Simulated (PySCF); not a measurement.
# One shape, several levels: CH3F3Si (methyltrifluorosilane)

We compute a comparison of 3 runs (B2PLYP/6-31G*, M06-2X/6-31G*, SCS-MP2/6-31G*) of CH3F3Si (methyltrifluorosilane). Input form: a Python script.

Program for the calculation: PySCF 2.14.0.

**1. The structure to begin with**

The species is CH3F3Si (8 atoms), meant as a singlet with charge 0. SMILES: `C[Si](F)(F)F`. The Si2–F3 distance was set to 2.842 Å, away from the relaxed value. At this shape the atoms don't form one bonded unit as the SMILES string has it.

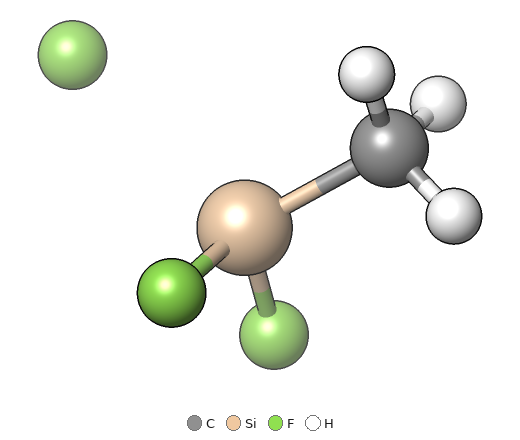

The structure, seen from a chosen angle (carbon grey, silicon light orange, fluorine green, hydrogen white).

**2. The energy at B2PLYP/6-31G(d) (spherical functions) (run 1)**

File job.py:

```python
from pyscf import gto, dft, mp

mol = gto.M(
    atom=[
    ('C', (-1.821778, 0.368259, 0.015521)),
    ('Si', (-0.313678, 0.692459, -0.964879)),
    ('F', (1.973400, -0.547200, 0.179200)),
    ('F', (-0.447078, 0.147959, -2.440879)),
    ('F', (-0.002478, 2.236959, -1.066279)),
    ('H', (-2.018678, -0.704241, 0.071021)),
    ('H', (-1.706778, 0.750859, 1.031621)),
    ('H', (-2.686278, 0.854659, -0.440579)),
],
    charge=0,
    max_memory=1860,
    verbose=3,
    spin=0,
    basis='6-31g*',
)

mf = dft.RKS(mol)
mf.xc = '0.53*HF + 0.47*B88, 0.73*LYP'
mf.conv_tol = 1e-10
mf.grids.level = 5
mf.kernel()
if not mf.converged:
    mf = mf.newton().run(mf.mo_coeff, mf.mo_occ)

pt = mp.MP2(mf, frozen=9).run()
e_final = mf.e_tot + 0.27 * pt.e_corr
print('PT2 part  %.8f' % (0.27 * pt.e_corr))
print('Final energy', e_final)
```

Run with:

```console
$ OMP_NUM_THREADS=1 python job.py
```

Output:

```text
converged SCF energy = -628.261174004201
E(RMP2) = -629.195848547771  E_corr = -0.934674543570219
E(SCS-RMP2) = -629.169743923637  E_corr = -0.908569919435806
PT2 part  -0.25236213
Final energy -628.5135361309648
```

Wall time 23 s (1 thread of Intel Xeon Platinum 8259CL at 2.50GHz (Skylake/Cascade Lake), shared host); peak memory 0.42 GiB.

**3. The energy at M06-2X/6-31G(d) (spherical functions) (run 2)**

File input.xyz:

```xyz
8

C     -1.821778     0.368259     0.015521
Si    -0.313678     0.692459    -0.964879
F      1.973400    -0.547200     0.179200
F     -0.447078     0.147959    -2.440879
F     -0.002478     2.236959    -1.066279
H     -2.018678    -0.704241     0.071021
H     -1.706778     0.750859     1.031621
H     -2.686278     0.854659    -0.440579
```

File calc.py:

```python
from pyscf import gto, dft

mol = gto.M(
    atom='input.xyz',
    basis='6-31g*',
    max_memory=1860,
    verbose=3,
)

mf = dft.RKS(mol, xc='m06-2x')
mf.grids.level = 5
mf.conv_tol = 1e-10
mf.kernel()
if not mf.converged:
    mf = mf.newton().run(mf.mo_coeff, mf.mo_occ)

etot = mf.e_tot
print(f'total energy: {etot:.8f} hartree')
```

Run with:

```console
$ OMP_NUM_THREADS=1 python calc.py
```

Output:

```text
converged SCF energy = -628.753771534021
total energy: -628.75377153 hartree
```

Run time: 32 s. Hardware: 1 thread of Intel Xeon Platinum 8259CL at 2.50GHz (Skylake/Cascade Lake), shared host; peak memory 0.42 GiB.

**4. A single-point energy at SCS-MP2/6-31G(d) (spherical functions) (run 3)**

File input.py:

```python
from pyscf import gto, mp

mol = gto.Mole()
mol.atom = [
    ('C', (-1.821778, 0.368259, 0.015521)),
    ('Si', (-0.313678, 0.692459, -0.964879)),
    ('F', (1.973400, -0.547200, 0.179200)),
    ('F', (-0.447078, 0.147959, -2.440879)),
    ('F', (-0.002478, 2.236959, -1.066279)),
    ('H', (-2.018678, -0.704241, 0.071021)),
    ('H', (-1.706778, 0.750859, 1.031621)),
    ('H', (-2.686278, 0.854659, -0.440579)),
]
mol.verbose = 3
mol.basis = '6-31g*'
mol.max_memory = 1860
mol.build()

mf = mol.RHF()
mf.conv_tol = 1e-10
mf.kernel()
if not mf.converged:
    mf = mf.newton().run(mf.mo_coeff, mf.mo_occ)

pt = mp.MP2(mf, frozen=9).run()
e_final = mf.e_tot + 1.2 * pt.e_corr_os + pt.e_corr_ss / 3
print('Final energy', e_final)
```

Run with:

```console
$ OMP_NUM_THREADS=1 python input.py
```

Output:

```text
converged SCF energy = -626.828379567819
E(RMP2) = -627.578606005015  E_corr = -0.750226437196768
E(SCS-RMP2) = -627.555069951124  E_corr = -0.72669038330516
Final energy -627.5550699511236
```

Run time: 2.4 s. Hardware: 1 thread of Intel Xeon Platinum 8259CL at 2.50GHz (Skylake/Cascade Lake), shared host; peak memory 0.19 GiB.

**5. Overview of the runs**

| run | level | frozen core orbitals | integration grid | energy (Eh) | dipole moment (D) of the reference | HOMO energy (eV) | LUMO energy (eV) | wall time |
| --- | --- | --- | --- | --- | --- | --- | --- | --- |
| 1 | B2PLYP/6-31G* (spherical functions) | 9 | 5 | -628.513536 | 6.63 | -8.94 | -2.39 | 23 s |
| 2 | M06-2X/6-31G* (spherical functions) | – | 5 | -628.753772 | 6.52 | -9.10 | -2.71 | 32 s |
| 3 | SCS-MP2/6-31G* (spherical functions) | 9 | – | -627.555070 | 7.64 | -10.99 | -0.35 | 2.4 s |

**6. What came out**

| quantity | value |
| --- | --- |
| run 3: total energy | -627.55507 Eh |
| run 3: dipole moment (Hartree–Fock density) | 7.64 D |
| run 3: HOMO energy (Hartree–Fock orbitals) | -10.99 eV |
| run 3: LUMO energy (Hartree–Fock orbitals) | -0.35 eV |
| run 3: HOMO–LUMO gap (Hartree–Fock orbitals) | 10.64 eV |
| run 3: correlation energy (9 core orbitals frozen) | -726.7 mEh |

In words: Totals of different functionals can't be ranked against each other. All runs together took 58 s, the longest 32 s.
